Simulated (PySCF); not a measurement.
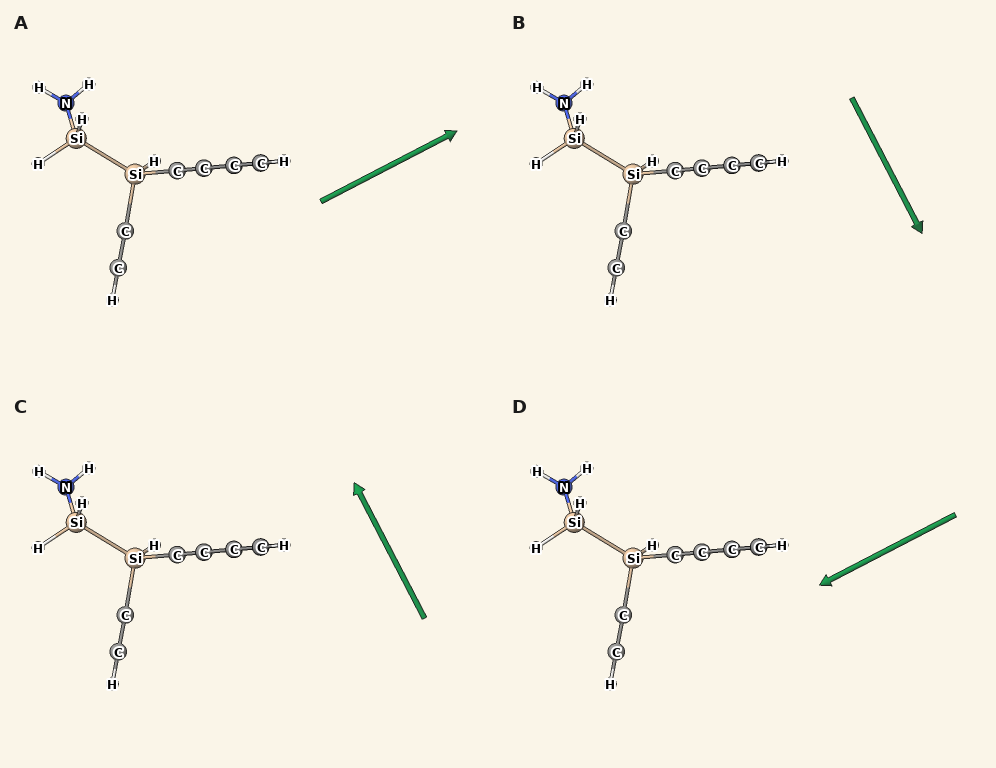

The same molecule four times, each with an arrow. The computed structure is the end point of a GFN2-xTB optimisation. No frequency run is at hand to confirm it as a minimum. Level of theory: B3LYP/def2-SVPD, gas phase (PySCF 2.14.0).

> Which arrow points along the dipole moment, from the negative to the positive end?

C. The dipole moment is 1.34 D.

The geometry is semi-empirical. Around Si such bond lengths and angles can be off by a tenth of an ångström or more and by several degrees, and values that hang on the shape move with them.

Time and hardware: the TDDFT B3LYP/def2-SVPD run behind this (16 atoms in its input) needed 1.7 min on one thread of Arm Neoverse N1, with a peak memory of 0.92 GiB. The host was shared with other jobs.
